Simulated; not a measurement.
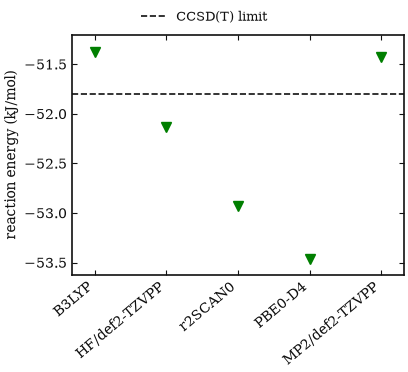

Electronic reaction energy of CH₇BSSi ([SiH3]CBS) + C₂H₆Te (CC[TeH]) → C₂H₈SiTe (CC[Te][SiH3]) + CH₅BS (CBS) (SMILES in brackets) at several levels (functionals in def2-TZVPP unless a basis is named), isolated molecules at PBE0-D4 triple-zeta geometries, minima by their frequencies, no zero-point or thermal terms. The line is frozen-core CCSD(T) at the basis limit (MP2 extrapolated from triple and quadruple zeta, plus CCSD(T) less MP2 in a smaller set). No dispersion term is added to B3LYP and r2SCAN0. The distance of MP2/def2-TZVPP to the limit includes basis error. Core potentials past Kr. The limit lies 5.8 kJ/mol from CCSD(T)/def2-TZVPP, so the line itself is uncertain by a part of that.

What range do the values span, the line included?

From −53.5 kJ/mol (PBE0-D4) to −51.4 kJ/mol (B3LYP).

What do zero-point energy and temperature add?

Zero-point change 7.0 kJ/mol; at 298.15 K and 1 bar the CCSD(T) limit plus thermal terms gives an enthalpy of reaction of −43.5 and a free energy of −46.7 kJ/mol (harmonic PBE0-D4 modes, ideal gas).

Known limits of this run: outer-core shells are correlated without core-valence functions, which makes the correlated values less sure; spin-orbit coupling is left out, and with Te it can shift these values; one conformer of each flexible molecule.
